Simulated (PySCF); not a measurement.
**C8H16O4Si: density, localisation and related maps**

```yaml
atoms:
  - { symbol: Si, position_ang: [0.3574, 0.0006, 0.2479] }
  - { symbol: C, position_ang: [0.3237, -0.1660, 2.0985] }
  - { symbol: C, position_ang: [1.0514, -1.4001, 2.6265] }
  - { symbol: H, position_ang: [-0.7406, -0.1790, 2.3869] }
  - { symbol: H, position_ang: [0.7470, 0.7581, 2.5295] }
  - { symbol: H, position_ang: [0.9859, -1.4712, 3.7231] }
  - { symbol: H, position_ang: [0.6217, -2.3237, 2.2092] }
  - { symbol: H, position_ang: [2.1221, -1.3885, 2.3648] }
  - { symbol: C, position_ang: [2.0384, 0.1367, -0.5349] }
  - { symbol: C, position_ang: [2.8494, 1.3393, -0.0568] }
  - { symbol: H, position_ang: [1.8659, 0.1833, -1.6233] }
  - { symbol: H, position_ang: [2.5809, -0.8062, -0.3485] }
  - { symbol: H, position_ang: [3.8239, 1.3992, -0.5653] }
  - { symbol: H, position_ang: [2.3159, 2.2821, -0.2526] }
  - { symbol: H, position_ang: [3.0503, 1.2940, 1.0257] }
  - { symbol: O, position_ang: [-0.4593, 1.4158, -0.2354] }
  - { symbol: C, position_ang: [-1.7945, 1.5360, -0.2254] }
  - { symbol: C, position_ang: [-2.2548, 2.7627, -0.9499] }
  - { symbol: O, position_ang: [-2.5157, 0.7216, 0.2923] }
  - { symbol: H, position_ang: [-3.3315, 2.9049, -0.8073] }
  - { symbol: H, position_ang: [-2.0330, 2.6305, -2.0200] }
  - { symbol: H, position_ang: [-1.6943, 3.6430, -0.6061] }
  - { symbol: O, position_ang: [-0.4489, -1.3869, -0.3276] }
  - { symbol: C, position_ang: [-0.9707, -1.4843, -1.5582] }
  - { symbol: C, position_ang: [-1.7944, -2.7236, -1.7239] }
  - { symbol: O, position_ang: [-0.7994, -0.6450, -2.4055] }
  - { symbol: H, position_ang: [-2.0956, -2.8400, -2.7706] }
  - { symbol: H, position_ang: [-2.6863, -2.6322, -1.0855] }
  - { symbol: H, position_ang: [-1.2345, -3.6033, -1.3773] }
```

Geometry: PBE0-D3(BJ)/def2-SVP.

Computed with PBE0/pcSseg-1, SCF density, gas phase, non-relativistic in PySCF.

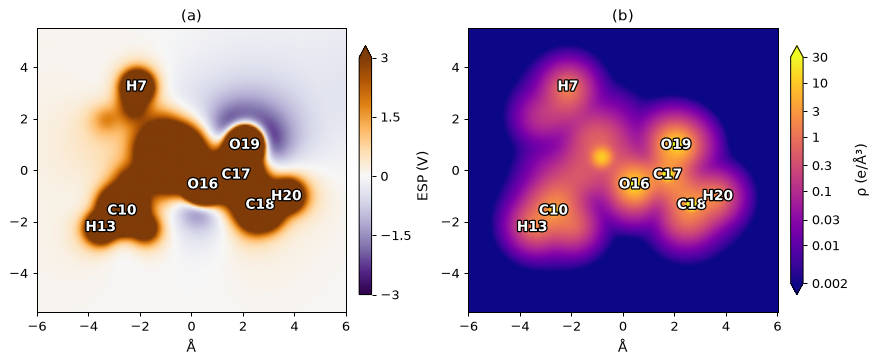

Figure 1. (a) electrostatic potential; (b) total electron density on the plane of atoms C18, C17 and O19.

Q: What does the map show?

A: Atoms in the plane: H, C and O. C–O (1.20 Å): the density is about 3.3 e/Å³ at the midpoint. C–C (1.50 Å): ρ at the midpoint is about 1.8 e/Å³. C–H (1.10 Å): ρ at the midpoint is about 1.9 e/Å³. C–O (1.34 Å): the density is about 2.4 e/Å³ at the midpoint. In this plane, outside the dense part of the molecule, the potential is most negative (−2.2 V) near O19.

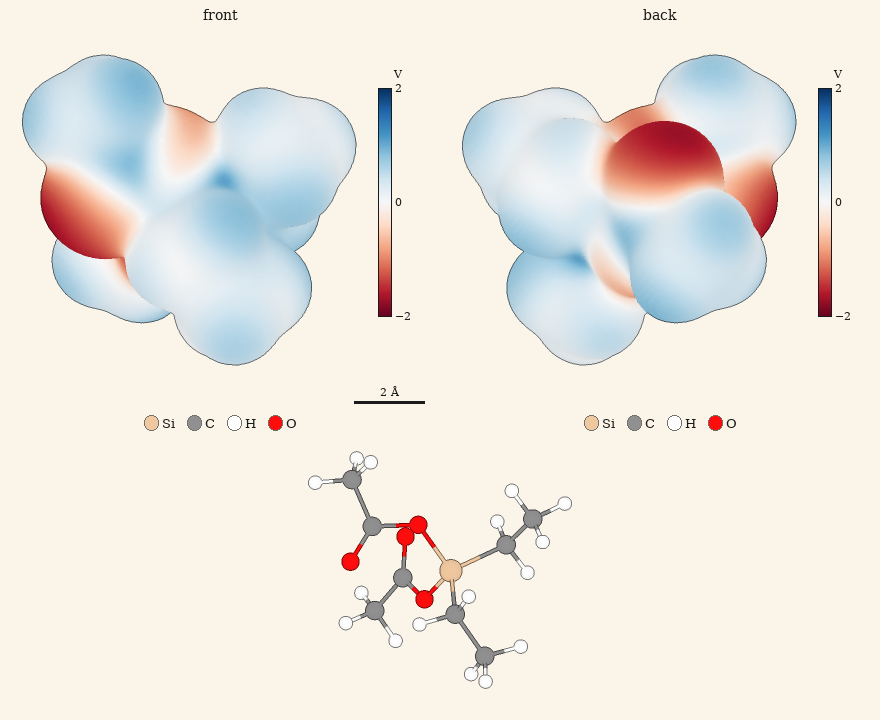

Figure 2. The electrostatic potential painted on the density surface at 0.002 e/bohr³, seen from the front and from behind; the colour scale runs from red (negative) to blue (positive). The bare structure is drawn below in the same view.

Q: Which sites attract a positive test charge, and which a negative one?

A: A positive charge is drawn to the negative regions and a negative charge to the positive ones. The most negative region (about −1.7 V, or −39 kcal/mol for a unit charge) lies over O19 and O26, the most positive (about +0.9 V, or +21 kcal/mol for a unit charge) over Si1, H22, C24 and H29.

Q: What dipole moment does the calculation give?

A: Its dipole moment is 1.77 D.

Timing: the PBE0/pcSseg-1 NMR shielding run behind this (29 atoms in its input) took 89 s (wall time) on 2 threads of Intel Xeon Platinum 8488C, with a peak memory of 2.4 GiB. The host was shared with other jobs, which can slow a run.
